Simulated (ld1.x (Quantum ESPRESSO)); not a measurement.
Run report: Pa, pseudopotential generation (part 2 of 2)

The same run, continued: protactinium (Pa, Z = 91), core [Xe] 4f14 5d10, reference valence 5f2 6s2 6p6 6d1 7s0 7p0 (an ion of charge +2), valence charge 13. Method: TM potential, PBE, scalar-relativistic, made with ld1.x (Quantum ESPRESSO) 7.5.

### Output of the test run (extracts), continued
```
     ---------------------- Testing the pseudopotential ----------------------

     Pa
     scalar relativistic calculation

     atomic number is 91.00   valence charge is 13.00
     dft =PBE   lsd =0 sic =0 latt =0  beta=0.20 tr2=1.0E-14
     mesh =1291 r(mesh) = 100.90107 xmin = -7.00 dx = 0.01250

     n l     nl             e AE (Ry)        e PS (Ry)    De AE-PS (Ry)
     4 3     5F   1( 2.00)       -0.35755       -0.35348       -0.00408
     1 0     6S   1( 2.00)       -3.54898       -3.54514       -0.00384
     2 1     6P   1( 6.00)       -1.83524       -1.83189       -0.00335
     3 2     6D   1( 1.00)       -0.31580       -0.31368       -0.00211
     2 0     7S   1( 0.00)       -0.41545       -0.12464       -0.29082  !
     3 1     7P   1( 2.00)       -0.16991       -0.17018        0.00026

     eps = 8.6E-15  iter = 14

     Etot =  -54411.365630 Ry,  -27205.682815 Ha, -740304.343161 eV
     Etotps =   -94.017871 Ry,     -47.008935 Ha,   -1279.178299 eV
     dEtot_ae =      -0.886401 Ry
     dEtot_ps =      -0.889845 Ry,   Delta E=       0.003444 Ry

     Ekin =      35.221993 Ry,      17.610996 Ha,     479.219626 eV
     Encl =    -167.315989 Ry,     -83.657994 Ha,   -2276.449996 eV
     Ehrt =      68.833195 Ry,      34.416598 Ha,     936.523334 eV
     Ecxc =     -20.713238 Ry,     -10.356619 Ha,    -281.817954 eV
     (Ecc =      -7.990445 Ry,      -3.995223 Ha,    -108.715547 eV)
     Epseu=     -10.043833 Ry,      -5.021916 Ha,    -136.653309 eV

     ---------------------- End of pseudopotential test ----------------------

     ---------------------- Testing the pseudopotential ----------------------

     Pa
     scalar relativistic calculation

     atomic number is 91.00   valence charge is 13.00
     dft =PBE   lsd =0 sic =0 latt =0  beta=0.20 tr2=1.0E-14
     mesh =1291 r(mesh) = 100.90107 xmin = -7.00 dx = 0.01250

     n l     nl             e AE (Ry)        e PS (Ry)    De AE-PS (Ry)
     4 3     5F   1( 2.00)       -0.52259       -0.52506        0.00246
     1 0     6S   1( 2.00)       -3.70480       -3.70641        0.00161
     2 1     6P   1( 6.00)       -2.00185       -2.00229        0.00044
     3 2     6D   1( 2.00)       -0.51815       -0.51784       -0.00031
     2 0     7S   1( 0.00)       -0.62809       -0.18843       -0.43966  !
     3 1     7P   1( 0.00)       -0.36136       -0.36332        0.00196

     eps = 9.1E-15  iter = 17

     Etot =  -54411.245377 Ry,  -27205.622688 Ha, -740302.707037 eV
     Etotps =   -93.894152 Ry,     -46.947076 Ha,   -1277.495023 eV
     dEtot_ae =      -0.766148 Ry
     dEtot_ps =      -0.766127 Ry,   Delta E=      -0.000022 Ry

     Ekin =      35.211941 Ry,      17.605971 Ha,     479.082867 eV
     Encl =    -165.347120 Ry,     -82.673560 Ha,   -2249.662178 eV
     Ehrt =      66.660681 Ry,      33.330340 Ha,     906.964763 eV
     Ecxc =     -20.707099 Ry,     -10.353549 Ha,    -281.734433 eV
     (Ecc =      -7.990445 Ry,      -3.995223 Ha,    -108.715547 eV)
     Epseu=      -9.712555 Ry,      -4.856277 Ha,    -132.146041 eV

     ---------------------- End of pseudopotential test ----------------------

     ---------------------- Testing the pseudopotential ----------------------

     Pa
     scalar relativistic calculation

     atomic number is 91.00   valence charge is 13.00
     dft =PBE   lsd =0 sic =0 latt =0  beta=0.20 tr2=1.0E-14
     mesh =1291 r(mesh) = 100.90107 xmin = -7.00 dx = 0.01250

     n l     nl             e AE (Ry)        e PS (Ry)    De AE-PS (Ry)
     4 3     5F   1( 3.00)       -0.35503       -0.35209       -0.00294
     1 0     6S   1( 2.00)       -3.53379       -3.53456        0.00077
     2 1     6P   1( 6.00)       -1.87102       -1.87338        0.00236
     3 2     6D   1( 1.00)       -0.46017       -0.46254        0.00238
     2 0     7S   1( 0.00)       -0.59298       -0.17789       -0.41509  !
     3 1     7P   1( 0.00)       -0.34377       -0.34507        0.00130

     eps = 6.5E-15  iter = 10

     Etot =  -54411.194964 Ry,  -27205.597482 Ha, -740302.021140 eV
     Etotps =   -93.838958 Ry,     -46.919479 Ha,   -1276.744069 eV
     dEtot_ae =      -0.715736 Ry
     dEtot_ps =      -0.710933 Ry,   Delta E=      -0.004803 Ry

     Ekin =      40.469540 Ry,      20.234770 Ha,     550.616137 eV
     Encl =    -167.193170 Ry,     -83.596585 Ha,   -2274.778960 eV
     Ehrt =      68.312477 Ry,      34.156238 Ha,     929.438598 eV
     Ecxc =     -21.063439 Ry,     -10.531719 Ha,    -286.582686 eV
     (Ecc =      -7.990445 Ry,      -3.995223 Ha,    -108.715547 eV)
     Epseu=     -14.364366 Ry,      -7.182183 Ha,    -195.437157 eV

     ---------------------- End of pseudopotential test ----------------------
```

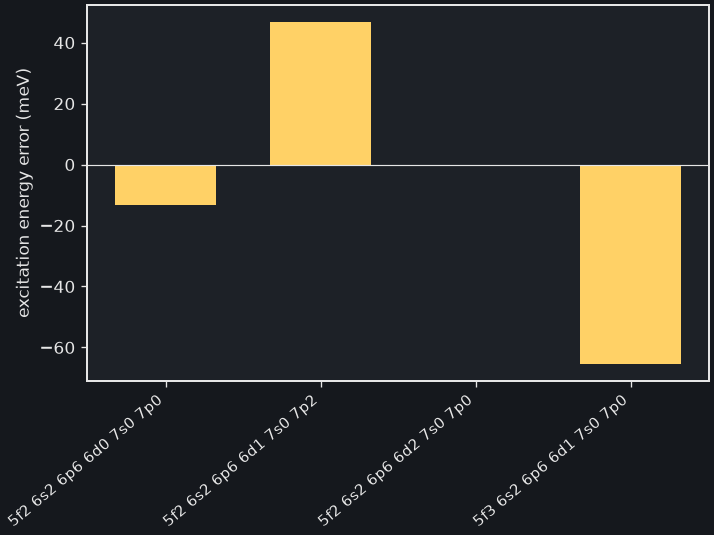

Fig. 2: Errors, all-electron minus pseudo, of the energies of valence configurations relative to the unpolarised reference 5f2 6s2 6p6 6d1 7s0 7p0. Not all tests gave a result: 3 of 7 tests not solved.

- Worst configuration: 5f3 6s2 6p6 6d1 7s0 7p0 (charge +1): the error is -65 meV on an all-electron energy of -9.74 eV relative to the reference, or 0.67 %.
- Errors in meV: 5f2 6s2 6p6 6d0 7s0 7p0: -13; 5f2 6s2 6p6 6d1 7s0 7p2: +47; 5f2 6s2 6p6 6d2 7s0 7p0: -0.3; 5f3 6s2 6p6 6d1 7s0 7p0: -65.
- Configurations within 10 meV and within 50 meV: 1 and 3 of 4.

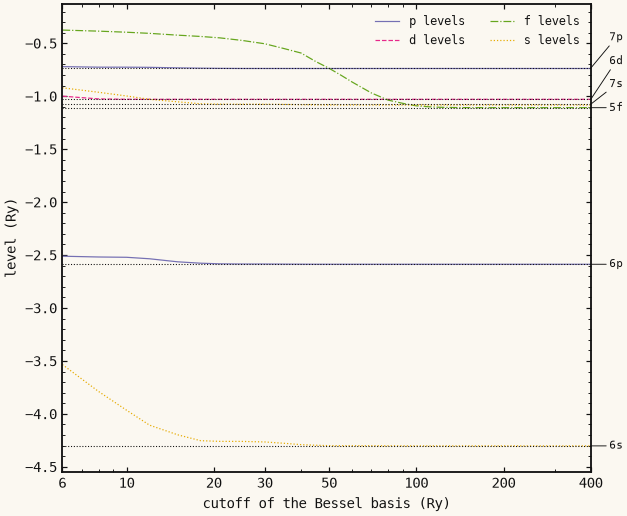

Fig. 3: The pseudo-atom Hamiltonian at the reference potential is diagonalised in spherical Bessel functions (20 bohr box) up to the cutoff. Curves: the lowest levels of each channel that holds a bound state. Dotted lines: the all-electron valence levels.

- Ghost states: no ghost state below the valence levels in the p, d, f, s channels. The curves of the valence states settle on the dotted lines.
- All-electron valence levels: 6p: -2.59 Ry; 7p: -0.73 Ry; 6d: -1.03 Ry; 5f: -1.11 Ry; 6s: -4.3 Ry; 7s: -1.08 Ry.

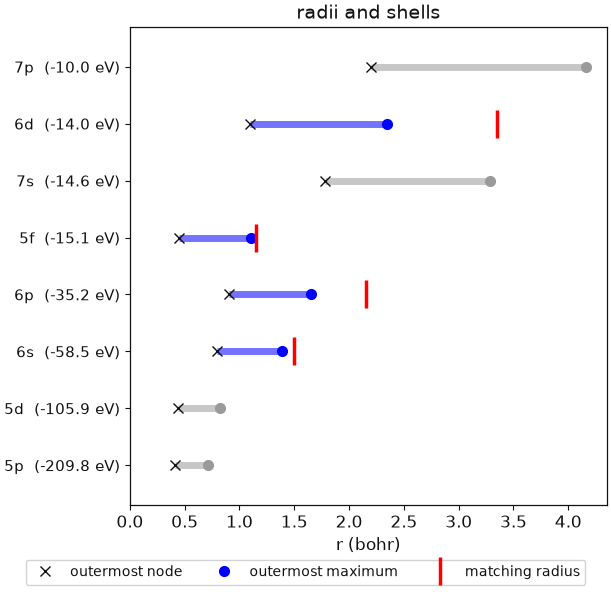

Fig. 4: Outer shells of the all-electron reference atom: each bar runs from the outermost node (or the nucleus) to the outermost maximum of u(r); the tick is the radius chosen for the pseudo-wave. Shells without a tick have no pseudo-wave of their own. Levels, nodes and maxima are from ld1.x, scalar-relativistic.

- Radii against the shells: 6s: 1.50 bohr, outside the maximum; 6p: 2.15 bohr, outside the maximum; 5f: 1.15 bohr, outside the maximum; 6d: 3.35 bohr, outside the maximum.

Outcome of the run: generated.

The run behind this took 8.2 s (wall time) on one thread (processor not recorded).
